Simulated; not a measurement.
# Lattice dynamics of TePtS monolayer, Janus

Aim: the vibrations of TePtS monolayer, Janus, their spectra, and whether the structure is stable.

Program: an electronic-structure code. Level of theory: DFT LDA, scalar-relativistic, plane waves, PAW. Results are calculated unless marked as measured.

### Step 1. The structure

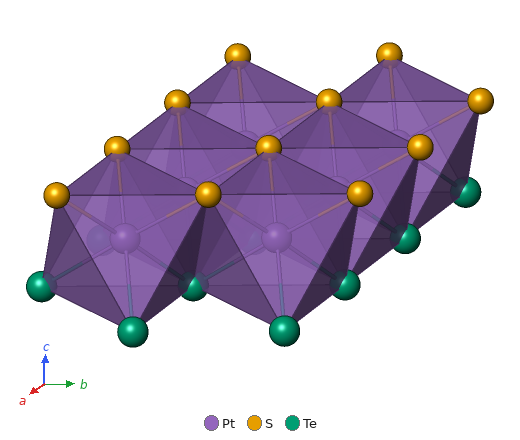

The cell as given, from a free direction (platinum purple, sulfur orange, tellurium teal). 2×1×1 cells are drawn. Some periodic images of atoms are drawn too.

The cell holds 3 atoms: 1 Pt, 1 S and 1 Te. Its edges and angles: a = 3.650 Å, b = 3.650 Å, c = 20.000 Å, α = 90.0°, β = 90.0°, γ = 120.0°. Vacuum lies along c.

### Step 2. Rough relaxation

The start is far from rest, so a relaxation with loose tolerances brings it close first.

The program solves this slab on a cell height of its own, 30.0 Å, in place of the one typed.

Input file input.yaml:

```yaml
crystal:
  lattice:
    - [3.65, 0.0, 0.0]
    - [-1.825, 3.16099, 0.0]
    - [0.0, 0.0, 20.0]
  atoms:
    - { symbol: Pt, position: [0.0, 0.0, 0.5] }
    - { symbol: S, position: [0.333333, 0.666667, 0.575] }
    - { symbol: Te, position: [0.666667, 0.333333, 0.42] }
  periodic: [true, true, false]
kpoints:
  mp_grid: { grid: [6, 6, 1] }
hamiltonian:
  xc: lda
scf:
  occupations: { method: gaussian, width: 0.1 }
output:
  forces: true
  stress: true
  eigenvalues: true
relax:
  adjacent_minimum: "off"
  f_tol: 0.05
  max_steps: 80
  cell: { stress_2d_tol: 0.02 }
```

Started as:

```
> dft run input.yaml --threads 8 --pin off --max-ram 14336MiB --backend cpu --events-out ev --progress --plain --runs-dir out
```

Numbers of over 12 decimals in the logs are rounded to 6 here.

The log of the run:

```text
[...]
F+E_penalty+E_count = -19942.41461649 eV   max|allowed force component| = 1.767e-3 eV/Å   (the final SCF, on the basis selected at the relaxed cell)
  cell:  # Å, volume = 362.5601 Å³
    - [3.735632, 0.0, 0]
    - [-1.867816, 3.235152, 0]
    - [0, 0, 30.0]
  atoms:
    - { symbol: Pt, position: [5.400720809903867e-19, 0, 0.335109] }
    - { symbol: S, position: [0.333333, 0.666667, 0.373896] }
    - { symbol: Te, position: [0.666667, 0.333333, 0.287662] }
[key lines of the parts left out:]
SCF converged after 9 iterations
Free energy (F): -19942.414616 eV
Fermi energy:    -5.290333 eV
P = ½ c Tr σ = 0.0016 N/m
```

Elapsed: 6.8 s, on 8 threads of Arm Neoverse V1, shared host; peak memory 0.72 GiB.

Step by step:

```tsv
step	energy less that of the first step (eV)	largest force component (eV/Å)	volume (Å³)
1	0.0000	2.5464	346.13
2	-0.4789	0.5140	344.77
3	-0.5301	0.0942	358.04
4	-0.5329	0.0265	362.48
5	-0.5329	0.0018	362.56
6*	-0.5337	0.0018	362.56
```

Relaxation steps marked * repeat the geometry before them on a plane-wave basis chosen anew for their cell, so energy and pressure can jump there.

The run keeps the 6 symmetry operations that it works with, so distortions that break them were not tested.

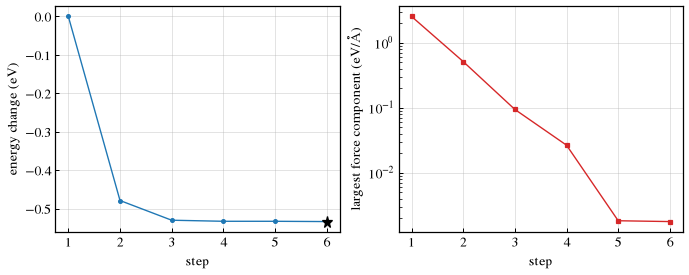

Energy and largest force along the relaxation. Stars mark steps on a basis chosen anew.

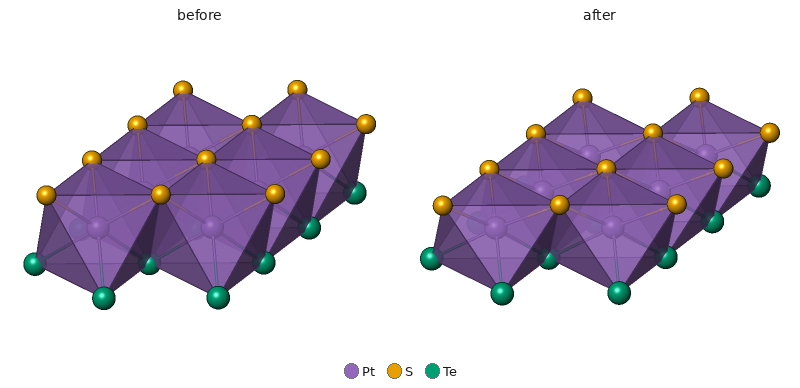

Before and after, at one scale.

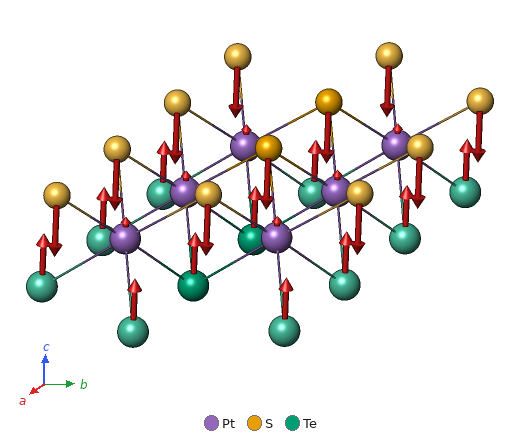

Displacements in the relaxation, exaggerated, measured against the changing cell; the longest in the cell stands for 0.28 Å. 2×1×1 cells are drawn. Some periodic images of atoms are drawn too.

```tsv
cell as run	before	after	change
a (Å)	3.650	3.736	+2.3 %
b (Å)	3.650	3.736	+2.3 %
```

The atoms that moved most (Å, along periodic axes as changes of fractional coordinates times the final cell, across vacuum about the mean position):

```tsv
atom	dx	dy	dz	length
S2	0.000	0.000	-0.283	0.283
Te3	0.000	0.000	0.230	0.230
Pt1	0.000	0.000	0.053	0.053
```

The relaxed structure:

```xyz
3
Lattice="3.7356 0.0000 0.0000 -1.8678 3.2352 0.0000 0.0000 0.0000 30.0000" Properties=species:S:1:pos:R:3
Pt    0.0000    0.0000   10.0533
S     0.0000    2.1568   11.2169
Te    1.8678    1.0784    8.6299
```

A gap read on the k-mesh alone can miss the band edges.

This step gave:

| Quantity | Value |
| --- | --- |
| gap on the k-mesh | 0.8743 eV |
| direct gap on mesh | 1.461 eV |
| area per atom | 4.028 Å² |

The relaxation ends with a largest force component of 0.0018 eV/Å.

### Step 3. Relaxation

Harmonic phonons are second derivatives at a point where the forces vanish, and they are wanted at zero stress, so atoms and cell are relaxed first.

Input file input.yaml:

```yaml
crystal:
  lattice:
    - [3.7356317721, 0.0, 0.0]
    - [-1.8678158861, 3.2351520138, 0.0]
    - [0.0, 0.0, 30.0]
  atoms:
    - { symbol: Pt, position: [0.0, 0.0, 0.3351088885] }
    - { symbol: S, position: [0.3333333333, 0.6666666667, 0.3738960675] }
    - { symbol: Te, position: [0.6666666667, 0.3333333333, 0.2876617106] }
  periodic: [true, true, false]
kpoints:
  mp_grid: { grid: [9, 9, 1] }
hamiltonian:
  xc: lda
scf:
  occupations: { method: gaussian, width: 0.02 }
output:
  forces: true
  stress: true
  eigenvalues: true
relax:
  adjacent_minimum: "off"
  f_tol: 0.005
  max_steps: 80
  cell: { stress_2d_tol: 0.02 }
```

The log of the run:

```text
[...]
Crystal: 3 atoms, lattice volume = 362.560 Å³
Basis set: ecut = 420 eV, 7121 PW (Γ)
Bands: 24, of which v1, the nominal top of the filled ones, is band 20 counted from 1 (19 counted from 0)
Symmetry: 6 space group operations
[...]
k-points: 12 of 81 (time reversal used)
[...]
° read free of the cell's end (the report's vacuum.weakly_bound_levels)
--- Relaxed structure (4 steps of the walk, 4 accepted, 1 SCFs on fresh bases) ---
[...]
cell:  # Å, volume = 361.8239 Å³
    - [3.731837, 2.8838139547874664e-11, 0]
    - [-1.865919, 3.231866, 0]
    - [0, 0, 30.0]
  atoms:
    - { symbol: Pt, position: [0, 0, 0.335137] }
    - { symbol: S, position: [0.333333, 0.666667, 0.374010] }
    - { symbol: Te, position: [0.666667, 0.333333, 0.287520] }
[key lines of the parts left out:]
SCF converged after 7 iterations
Free energy (F): -19942.415484 eV
Fermi energy:    -5.274094 eV
P = ½ c Tr σ = -0.0046 N/m
```

It took 9.3 s on 8 threads; peak memory 0.85 GiB.

Step by step:

```tsv
step	energy less that of the first step (eV)	largest force component (eV/Å)	volume (Å³)
1	0.0000	0.0262	362.56
2	-0.0001	0.0361	361.89
3	-0.0001	0.0030	361.91
4	-0.0001	0.0011	361.82
5*	-0.0001	0.0011	361.82
```

Relaxation steps marked * repeat the geometry before them on a plane-wave basis chosen anew for their cell, so energy and pressure can jump there.

The run keeps the 6 symmetry operations that it works with, so distortions that break them were not tested.

```tsv
cell as run	before	after	change
a (Å)	3.736	3.732	-0.1 %
b (Å)	3.736	3.732	-0.1 %
```

Final coordinates:

```xyz
3
Lattice="3.7318 0.0000 0.0000 -1.8659 3.2319 0.0000 0.0000 0.0000 30.0000" Properties=species:S:1:pos:R:3
Pt    0.0000    0.0000   10.0541
S     0.0000    2.1546   11.2203
Te    1.8659    1.0773    8.6256
```

This step gave:

- gap on the k-mesh: 0.8357 eV
- direct gap on mesh: 1.236 eV
- area per atom: 4.02 Å²

The cell shrank by 0.1 % in its periodic edges.

### Step 4. Tight relaxation

Phonons need a cell at rest on their own settings, so the relaxation is repeated with tight tolerances on forces and stress on the k mesh and occupations of the first response run.

Input file input.yaml:

```yaml
crystal:
  lattice:
    - [3.731837231, 0.0, 0.0]
    - [-1.8659186155, 3.2318658448, 0.0]
    - [0.0, 0.0, 30.0]
  atoms:
    - { symbol: Pt, position: [0.0, 0.0, 0.3351366921] }
    - { symbol: S, position: [0.3333333333, 0.6666666667, 0.3740099692] }
    - { symbol: Te, position: [0.6666666667, 0.3333333333, 0.2875200053] }
  periodic: [true, true, false]
kpoints:
  mp_grid: { grid: [12, 12, 1] }
hamiltonian:
  xc: lda
scf:
  occupations: { method: fixed }
output:
  forces: true
  stress: true
  eigenvalues: true
  write_density: true
  write_potential: true
  elf: true
  volumetric_format: npy
relax:
  adjacent_minimum: "off"
  f_tol: 0.001
  max_steps: 60
  cell: { stress_2d_tol: 0.002 }
```

The log of the run:

```text
[...]
Crystal: 3 atoms, lattice volume = 361.824 Å³
Basis set: ecut = 420 eV, 7109 PW (Γ)
Bands: 24, of which v1, the nominal top of the filled ones, is band 20 counted from 1 (19 counted from 0)
Symmetry: 6 space group operations
[...]
k-points: 19 of 144 (time reversal used)
[...]
° read free of the cell's end (the report's vacuum.weakly_bound_levels)
--- Relaxed structure (3 steps of the walk, 3 accepted, 1 SCFs on fresh bases) ---
[...]
cell:  # Å, volume = 361.8046 Å³
    - [3.731738, 0, 0]
    - [-1.865869, 3.231780, 0]
    - [0, 0, 30.0]
  atoms:
    - { symbol: Pt, position: [0, 0, 0.335137] }
    - { symbol: S, position: [0.333333, 0.666667, 0.374008] }
    - { symbol: Te, position: [0.666667, 0.333333, 0.287521] }
[key lines of the parts left out:]
SCF converged after 10 iterations
Free energy (F): -19942.416143 eV
Fermi energy:    -5.710423 eV
P = ½ c Tr σ = -0.0004 N/m
```

The job ended after 13 s (8 threads; peak memory 0.87 GiB).

Little changed from the start: no atom moved by 0.005 Å and no cell edge by 0.1 %.

Numbers from this step:

- gap on the k-mesh: 0.8530 eV
- direct gap on mesh: 1.335 eV

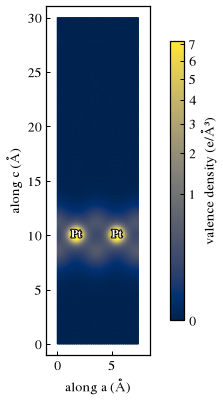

Valence density in the ac plane at fractional y = 0.000, with atoms of Pt within 0.2 Å of it. It is the smooth field of the valence electrons, not physical close to the nuclei. The map starts off the cell's origin, so that atoms lie inside it. The colour scale is stretched toward low values.

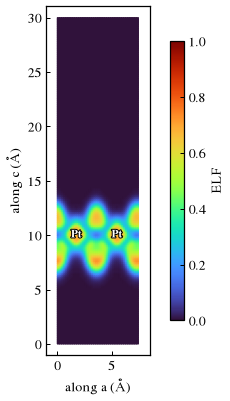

ELF in the ac plane at fractional y = 0.000, with atoms of Pt within 0.2 Å of it. It is the smooth field of the valence electrons, not physical close to the nuclei. The map starts off the cell's origin, so that atoms lie inside it.

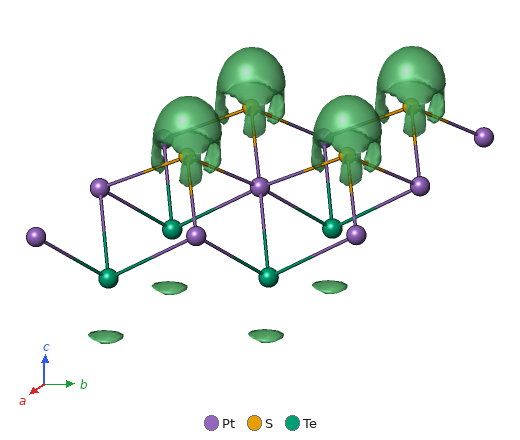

Surface of ELF = 0.85. 2×2×1 cells are drawn.

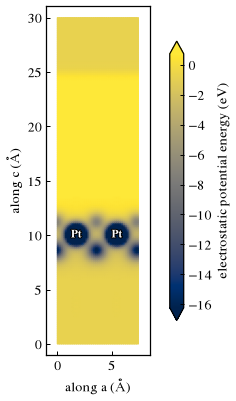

Electrostatic potential energy in the ac plane at fractional y = 0.000, with atoms of Pt within 0.2 Å of it. With pseudopotentials it is smooth inside the atoms' cores, unlike the true potential. The map starts off the cell's origin, so that atoms lie inside it.

The largest force component left is 0.35 meV/Å, within the tolerances set.

### Step 5. Modes at Γ

The zone centre comes first: it holds the modes that light can see, as far as symmetry allows. The response to a homogeneous field gives the Born charges and the dielectric tensor, and its change with displacement the Raman tensors.

Input file input.yaml:

```yaml
crystal:
  lattice:
    - [3.7317378042, 0.0, 0.0]
    - [-1.8658689021, 3.2317797387, 0.0]
    - [0.0, 0.0, 30.0]
  atoms:
    - { symbol: Pt, position: [0.0, 0.0, 0.3351372719] }
    - { symbol: S, position: [0.3333333333, 0.6666666667, 0.3740083472] }
    - { symbol: Te, position: [0.6666666667, 0.3333333333, 0.2875210475] }
  periodic: [true, true, false]
kpoints:
  mp_grid: { grid: [12, 12, 1] }
hamiltonian:
  xc: lda
scf:
  occupations: { method: fixed }
output:
  eigenvalues: true
phonons:
  method: dfpt
  dielectric: true
  raman: true
```

The log of the run:

```text
Warning: phonons.dielectric: true without phonons.rigid_motions: the static dielectric tensor ε⁰ will be withheld (ε∞, Z* and the rows of modes are given); for a crystal or a slab, whose only rigid motions are the translations, set phonons.rigid_motions: translations
[...]
Crystal: 3 atoms, lattice volume = 361.805 Å³
Basis set: ecut = 420 eV, 7109 PW (Γ), exchange–correlation on 50×50×432 points (8 copies of the dense FFT grid, shifted against one another)
Bands: 24, of which v1, the nominal top of the filled ones, is band 20 counted from 1 (19 counted from 0)
Symmetry: 6 space group operations
k-points: 43 of 144 (irreducible under 2 space group operations, time reversal used)
[...]
SCF iter   1: F=—  HF=-19942.424371 eV  |F-HF|=—  |Δ(HF+E_count)|=         —  Δρ=2.92e-3  dr2=5.86e-2  ethr=1.77e-3  ⟨swp⟩=8.3  Hψ=6172  notcnv=0  defer=85
[...]
SCF iter  13: F=-19942.416112 eV  HF=-19942.416112 eV  |F-HF|=1.46e-11  |Δ(HF+E_count)|=  2.55e-11  Δρ=2.10e-8  dr2=4.46e-12  ethr=1.00e-12  ⟨swp⟩=24.5  Hψ=10477  notcnv=0
SCF 1 converged in 13 iterations: F = -19942.416112 eV  dr2 = 4.46e-12
[...]
DFPT response loops at Γ: preconditioner auto → none (the input reference at scf.mixing.eps_inf says where Resta's filter doesn't serve); β = 0.50; Broyden in place of MSR1
── the response to a field inside a basis, on 16×16×2 k-points: an SCF that follows is theirs, and a resumed run solves both again ──
Bands: 21, of which v1, the nominal top of the filled ones, is band 20 counted from 1 (19 counted from 0)
k-points: 136 of 512 (irreducible under 2 space group operations, time reversal used)
[...]
Eigensolver: Dense (136 Hₖ)
SCF iter   1: F=—  HF=-19942.406433 eV  |F-HF|=—  |Δ(HF+E_count)|=         —  Δρ=7.77e-5  dr2=4.60e-6  ethr=1.00e-1
[...]
SCF iter   8: F=-19942.406433 eV  HF=-19942.406433 eV  |F-HF|=1.02e-10  |Δ(HF+E_count)|=  7.28e-11  Δρ=1.93e-8  dr2=4.11e-12  ethr=1.00e-12
SCF 1 converged in 8 iterations: F = -19942.406433 eV  dr2 = 4.11e-12
[...]
SCF converged after 13 iterations
Free energy (F): -19942.416112 eV
[...]
Internal energy: -19942.416112 eV  (E = F + TS)
E sigma→0 (E₀):  -19942.416112 eV
Fermi energy:    -5.710465 eV
[...]
--- Band table (eV; the first three rows and the last of 43) ---
  k-point 0: bands = [... 16 lower, -7.5130, -6.2166, -5.7563, -5.7563, -2.6725 (-2.6725°), -2.6725 (-2.6725°), -1.7946, -0.6717]
  k-point 1: bands = [... 16 lower, -7.5922, -6.3203, -5.7747, -5.7682, -3.2556, -2.8224, -1.5783, -0.4482]
  k-point 2: bands = [... 16 lower, -7.9100, -6.4605, -5.9038, -5.7290, -4.2100, -3.0867, -1.1285, -0.1365]
  k-point 42: bands = [... 16 lower, -8.4610, -7.7822, -7.4701, -6.2998, -4.7001, -3.5449, -0.4601, 0.7716]
  ° read free of the cell's end (the report's vacuum.weakly_bound_levels)
--- Phonons (Γ-DFPT): 6 representative perturbations + reference, on 43 of 144 k-points (Σ response iterations 29) ---
  k mesh reduced under 2 symmetry operations, with k and −k counted as one. Each operation leaves every solved perturbation unchanged. A smaller set is not considered because the run solves the response to a homogeneous field
  ASR residual: 2.638e-5 → 0.000e0 eV/Å²; symmetrization residual: 3.418e-5 eV/Å²
  ASR residual per site (eV/Å²): 2.64e-5 2.49e-5 1.94e-5
  Γ frequencies (cm⁻¹): 0.00 0.00 0.00 176.95 176.95 187.91 263.57 263.57 301.12
  ε∞ (high-frequency dielectric tensor):
        4.900028     0.000000     0.000000
        0.000000     4.900028     0.000000
        0.000000     0.000000     1.165923
  α∞ (the layer's polarisability for a field applied outside it; Å, Gaussian; ε∞ is over the cell's 30.000 Å):
        9.310630     0.000000     0.000000
        0.000000     9.310630     0.000000
        0.000000     0.000000     0.396112
  ε⁰ (static dielectric tensor): not given — the deck does not say what the cell's rigid motions are, and on a molecule in a box or a wire the rigid rotations would enter the sum over the modes at Γ. For a crystal or a slab, whose only rigid motions are the translations, set phonons.rigid_motions: translations.
  Born effective charges Z* (e; rows j = field, columns β = displacement):
    site 0:
         2.06972    0.00000    0.00000
         0.00000    2.06972    0.00000
         0.00000    0.00000   -0.03683
    site 1:
        -2.01574   -0.00000   -0.00000
        -0.00000   -2.01574   -0.00000
        -0.00000   -0.00000    0.00517
    site 2:
        -0.05398   -0.00000   -0.00000
        -0.00000   -0.05398   -0.00000
        -0.00000   -0.00000    0.03166
  Z* charge neutrality: 1.321e-3 e pre-enforcement
  solved inside a basis spanned on kpoints, on 16×16×2 k-points: ε∞ is read to err by 1.9e-2, Z* by 2.0e-2 e (field_mesh: kpoints solves on kpoints); Z* is corrected for what the basis lacks
  Raman tensors (in the event stream and the table raman_tensors.tsv): an entry may err by 2.3e1 Å², one of the second-order susceptibility by 1.1e1 pm/V (basis, points and sum rule); their sum over the sites missed zero by 1.703e-3 Å² ahead of its enforcement
  optical modes at Γ without the LO–TO term, one row a degenerate level:
      ω (cm⁻¹)  modes    IR ((D/Å)²/amu)  static Raman (Å⁴/amu)  depolarisation
        176.95      2             0.0360              2200.5825           0.750
        187.91      1             0.0003              2737.5671           0.122
        263.57      2             6.8262               933.3523           0.750
        301.12      1             0.0001              7510.9615           0.128
```

The job ended after 9.3 min (8 threads; peak memory 3.5 GiB).

Numbers from this step:

| Item | Value |
| --- | --- |
| sum-rule residual before enforcement | 2.64e-5 eV/Å² |
| miss of the charge sum rule | 0.001321 e |
| estimated error of the dielectric tensor | 0.01895 |
| estimated error of the Born charges | 0.01975 e |
| point group | 3m |
| highest optical mode at the zone centre (no LO-TO term) | 301.1 cm⁻¹ |
| lowest optical zone-centre mode | 176.9 cm⁻¹ |
| largest Born charge (third of the trace) | 1.368 e |

Without the LO-TO term. Patterns of degenerate modes are one choice out of their space. The modes at Γ (shares of kinetic energy by element, %):

```tsv
mode	frequency (cm⁻¹)	symmetry	Pt %	S %	Te %
1	0.0	acoustic	55	9	36
2	0.0	acoustic	55	9	36
3	0.0	acoustic	55	9	36
4	176.9	E	27	9	64
5	176.9	E	27	9	64
6	187.9	A1	33	3	64
7	263.6	E	18	82	0
8	263.6	E	18	82	0
9	301.1	A1	12	88	0
```

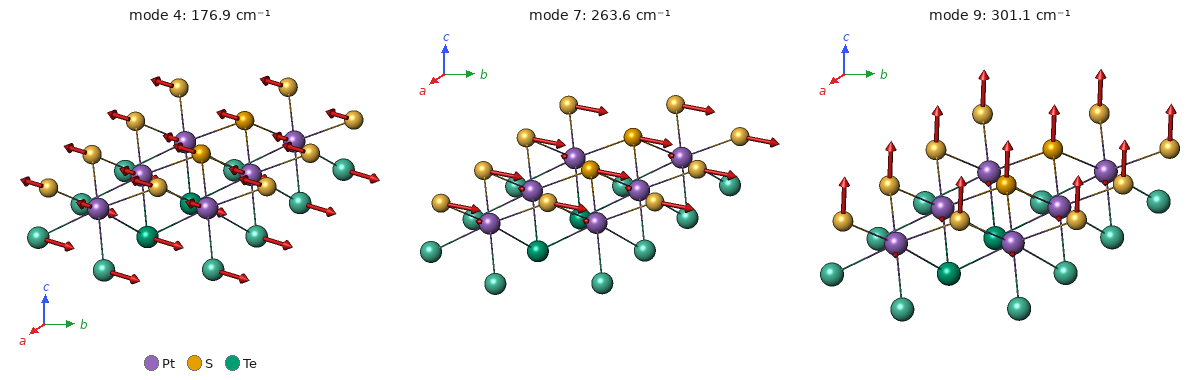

Displacement patterns of modes 4, 7 and 9 at Γ; arrows are exaggerated. 2×1×1 cells are drawn. Some periodic images of atoms are drawn too.

High-frequency dielectric tensor, averaged over the cell of height 30.0 Å or as lengthened by the program, vacuum included. Tensor:

```tsv
	x	y	z
x	4.9	0	0
y	0	4.9	0
z	0	0	1.166
```

Born charge (rows field, columns displacement) (e), principal values of the symmetric part by kind of site:

```tsv
atom	atoms with these values	low	middle	high	mean
Pt1	1	-0.04	2.07	2.07	1.37
S2	1	-2.02	-2.02	0.01	-1.34
Te3	1	-0.05	-0.05	0.03	-0.03
```

In full for Te3:

```
-0.05  0.00  0.00
 0.00 -0.05  0.00
 0.00  0.00  0.03
```

Transverse modes. Infrared lines, with heights relative to the strongest:

```tsv
position (cm⁻¹)	label	relative intensity
177	E	0.5
188	A1	0.0
264	E	100
301	A1	0.0
```

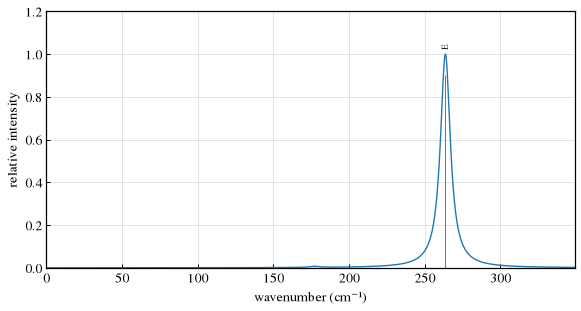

The infrared spectrum, broadened with Lorentzians of width 8 cm⁻¹; bars mark the lines.

Activity x (w_L - w)^4 (n + 1)/w, 532 nm, 300 K; the tensors are static ones, while 532 nm light lies above the computed direct gap, where resonance would change the heights. Raman lines, with heights relative to the strongest:

```tsv
position (cm⁻¹)	label	relative intensity
177	E	68
188	A1	77
264	E	15
301	A1	100
```

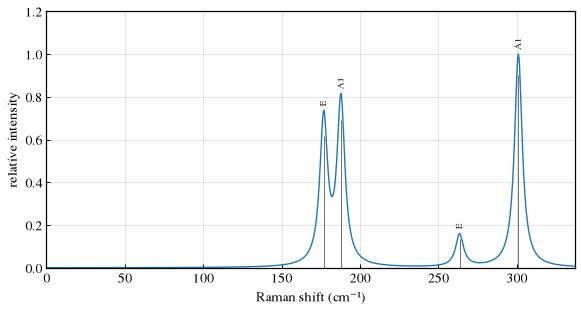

The Raman spectrum, broadened with Lorentzians of width 6 cm⁻¹; bars mark the lines.

Before it was imposed, the acoustic sum rule was missed by 2.6e-5 eV/Å² and the charge sum rule by 0.0013 e. Small misses are needed for a sound result but don't prove that mesh and cutoff are converged. The lowest optical mode is real, 177 cm⁻¹.

[end of part 1 of 2]

[Logs are printed without paths, hosts, clocks, repeated set-up lines and the standing remarks that a program may print on its own settings, such as how far it seeks lower states.]

[Hosts, paths, dates, database ids (printed as entryN), source tags and the programs' standing remarks are cut or masked in the printed files.]
